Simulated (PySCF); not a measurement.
**RbCl (SMILES [Cl][Rb]): CCSD(T)/STO-3G**

What is the energy change on altering one bond length of RbCl at CCSD(T)/STO-3G? Input form: a Python script.

Program for the calculation: PySCF 2.14.0.

9 further runs of the same task are left out: 9 set aside as unsound or not needed.

### Step 1. The system as given

RbCl: 2 atoms, total charge 0, spin state singlet. SMILES: `[Cl][Rb]`. The shape comes from GFN2-xTB, which is rough for such elements, and wasn't checked as a minimum.

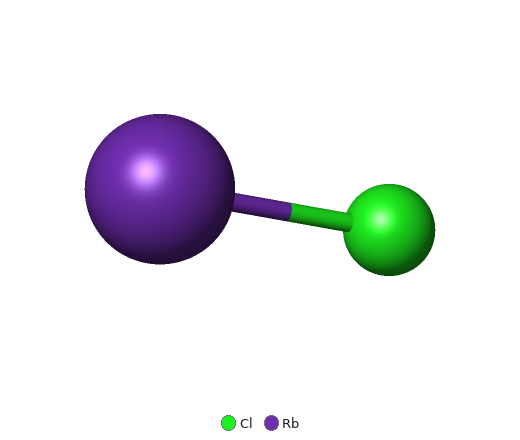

The structure, seen from a chosen angle (chlorine green, rubidium purple).

### Step 2. The energy at CCSD(T)/STO-3G

run.py

```python
from pyscf import gto, scf, cc

molecule = gto.M(
    atom='''
Cl       0.000000       0.000000       0.000000
Rb       0.000000       0.000000       2.714820
''',
    basis='sto-3g',
    verbose=4,
    spin=0,
    max_memory=1860,
)

mf = scf.RHF(molecule)
mf.conv_tol = 1e-10
mf.kernel()
if not mf.converged:
    mf = mf.newton().run(mf.mo_coeff, mf.mo_occ)

mycc = cc.CCSD(mf, frozen=19)
mycc.kernel()
e_t = mycc.ccsd_t()
e_final = mycc.e_tot + e_t
print('Final energy', e_final)
```

Started as:

```console
OMP_NUM_THREADS=1 python run.py
```

The log of the run:

```text
PySCF version 2.14.0

[INPUT] num. atoms = 2
[INPUT] num. electrons = 54
[INPUT] charge = 0
[INPUT] spin (= nelec alpha-beta = 2S) = 0
[INPUT] symmetry False subgroup None
[INPUT] Mole.unit = angstrom
[INPUT] Symbol           X                Y                Z      unit          X                Y                Z       unit  Magmom
[INPUT]  1 Cl     0.000000000000   0.000000000000   0.000000000000 AA    0.000000000000   0.000000000000   0.000000000000 Bohr   0.0
[INPUT]  2 Rb     0.000000000000   0.000000000000   2.714820000000 AA    0.000000000000   0.000000000000   5.130266277492 Bohr   0.0

nuclear repulsion = 122.605721804274
number of shells = 15
number of NR pGTOs = 93
number of NR cGTOs = 31
basis = sto-3g
ecp = {}

******** <class 'pyscf.scf.hf.RHF'> ********
method = RHF
initial guess = minao
damping factor = 0
level_shift factor = 0
DIIS = <class 'pyscf.scf.diis.CDIIS'>
diis_start_cycle = 1
diis_space = 8
diis_damp = 0
SCF conv_tol = 1e-10
SCF conv_tol_grad = None
SCF max_cycles = 50
direct_scf = True
direct_scf_tol = 1e-13
Set gradient conv threshold to 1e-05
Initial guess from minao.
init E= -3357.10896600024
  HOMO = -0.588944122868908  LUMO = 0.0243781342642607  gap/eV = 16.68935
cycle= 1 E= -3362.31436959249  delta_E= -5.21  |g|= 0.248  |ddm|= 1.43
  HOMO = -0.147665561919991  LUMO = 0.268289327886634  gap/eV = 11.31871
cycle= 2 E= -3362.3366866566  delta_E= -0.0223  |g|= 0.0365  |ddm|= 0.495
  HOMO = -0.170289828139652  LUMO = 0.259900216878258  gap/eV = 11.70607
cycle= 3 E= -3362.33788308838  delta_E= -0.0012  |g|= 0.01  |ddm|= 0.146
  HOMO = -0.181665640531113  LUMO = 0.263201560259849  gap/eV = 12.10545
cycle= 4 E= -3362.33799114572  delta_E= -0.000108  |g|= 0.00141  |ddm|= 0.053
  HOMO = -0.18245156785417  LUMO = 0.262992499746761  gap/eV = 12.12115
cycle= 5 E= -3362.33799342257  delta_E= -2.28e-06  |g|= 0.000126  |ddm|= 0.0079
  HOMO = -0.182463353333064  LUMO = 0.263038986569785  gap/eV = 12.12274
cycle= 6 E= -3362.33799344265  delta_E= -2.01e-08  |g|= 1.27e-05  |ddm|= 0.000822
  HOMO = -0.182471991108622  LUMO = 0.263037359311605  gap/eV = 12.12293
cycle= 7 E= -3362.33799344274  delta_E= -9.14e-11  |g|= 1.32e-06  |ddm|= 4.07e-05
  HOMO = -0.182470904977841  LUMO = 0.263037662965921  gap/eV = 12.12291
Extra cycle  E= -3362.33799344275  delta_E= -9.55e-12  |g|= 3.22e-07  |ddm|= 4.7e-06
converged SCF energy = -3362.33799344275

******** <class 'pyscf.cc.ccsd.CCSD'> ********
CC2 = 0
CCSD nocc = 8, nmo = 12
frozen orbitals 19
max_cycle = 50
direct = 0
conv_tol = 1e-07
conv_tol_normt = 1e-05
diis_space = 6
diis_start_cycle = 0
diis_start_energy_diff = 1e+09
Init t2, MP2 energy = -3362.35656739098  E_corr(MP2) -0.0185739482245616
Init E_corr(CCSD) = -0.0185739482246262
cycle = 1  E_corr(CCSD) = -0.0208521515550051  dE = -0.00227820333  norm(t1,t2) = 0.0152593
cycle = 2  E_corr(CCSD) = -0.0214525924258934  dE = -0.000600440871  norm(t1,t2) = 0.00580637
cycle = 3  E_corr(CCSD) = -0.0216436039676852  dE = -0.000191011542  norm(t1,t2) = 0.00256438
cycle = 4  E_corr(CCSD) = -0.0217134547862188  dE = -6.98508185e-05  norm(t1,t2) = 0.00112829
cycle = 5  E_corr(CCSD) = -0.0216994920611769  dE = 1.3962725e-05  norm(t1,t2) = 0.00020135
cycle = 6  E_corr(CCSD) = -0.0216970577321176  dE = 2.43432906e-06  norm(t1,t2) = 5.04573e-05
cycle = 7  E_corr(CCSD) = -0.0216972126127119  dE = -1.54880594e-07  norm(t1,t2) = 7.3461e-06
cycle = 8  E_corr(CCSD) = -0.0216972015606536  dE = 1.10520582e-08  norm(t1,t2) = 1.24451e-06
CCSD converged
E(CCSD) = -3362.359690644314  E_corr = -0.02169720156065363
CCSD(T) correction = -0.000307451431952204
Final energy -3362.359998095746
```

It took 0.85 s on 1 thread of Arm Neoverse V1, shared host; peak memory 0.1 GiB.

### Step 3. The distorted shape, same level

calc.py

```python
from pyscf import gto, cc

mol = gto.Mole()
mol.atom = [
    ('Cl', (0.000000, 0.000000, -1.357380)),
    ('Rb', (0.000000, 0.000000, 2.714820)),
]
mol.verbose = 3
mol.spin = 0
mol.basis = 'sto-3g'
mol.max_memory = 1860
mol.build()

mf = mol.RHF()
mf.conv_tol = 1e-10
mf.kernel()
if not mf.converged:
    mf = mf.newton().run(mf.mo_coeff, mf.mo_occ)

mycc = cc.CCSD(mf, frozen=19)
mycc.kernel()
e_t = mycc.ccsd_t()
energy = mycc.e_tot + e_t
print('E = %.10f Eh' % energy)
```

Started as:

```console
OMP_NUM_THREADS=1 python calc.py
```

The log of the run:

```text
converged SCF energy = -3362.26431402847
E(CCSD) = -3362.283380483847  E_corr = -0.01906645537416986
CCSD(T) correction = -0.000215565277764559
E = -3362.2835960491 Eh
```

Run time: 0.97 s. Hardware: 1 thread of Arm Neoverse V1, shared host; peak memory 0.12 GiB.

### Step 4. What came out

Level: CCSD(T)/STO-3G, 19 core orbitals frozen.

| quantity | value |
| --- | --- |
| first shape: total energy | -3362.36000 Eh |
| first shape: dipole moment (Hartree–Fock density) | 11.07 D |
| first shape: HOMO energy (Hartree–Fock orbitals) | -4.97 eV |
| first shape: LUMO energy (Hartree–Fock orbitals) | 7.16 eV |
| first shape: HOMO–LUMO gap (Hartree–Fock orbitals) | 12.12 eV |
| first shape: correlation energy (19 core orbitals frozen) | -22.0 mEh |
| first shape: (T) correction | -0.31 mEh |
| first shape: T1 diagnostic | 0.005 |
| distorted shape: total energy | -3362.28360 Eh |
| distorted shape: dipole moment (Hartree–Fock density) | 18.89 D |
| distorted shape: HOMO energy (Hartree–Fock orbitals) | -2.21 eV |
| distorted shape: LUMO energy (Hartree–Fock orbitals) | 4.96 eV |
| distorted shape: HOMO–LUMO gap (Hartree–Fock orbitals) | 7.17 eV |
| distorted shape: correlation energy (19 core orbitals frozen) | -19.3 mEh |
| distorted shape: (T) correction | -0.22 mEh |
| distorted shape: T1 diagnostic | 0.004 |
| energy change with the Cl1–Rb2 bond stretched from 2.715 to 4.072 Å | 2.079 eV |

**Reading.** With the Cl1–Rb2 bond stretched from 2.715 to 4.072 Å the energy rises by 2.08 eV (48 kcal/mol). The first shape isn't relaxed at this level, so the change isn't measured from a minimum. The minimal basis adds a large error of its own. The triples (first shape) make up 1.4 % of the correlation energy. Relativity is left out (first shape) although the molecule holds a heavy atom. The triples (distorted shape) make up 1.1 % of the correlation energy. Relativity is left out (distorted shape) although the molecule holds a heavy atom.
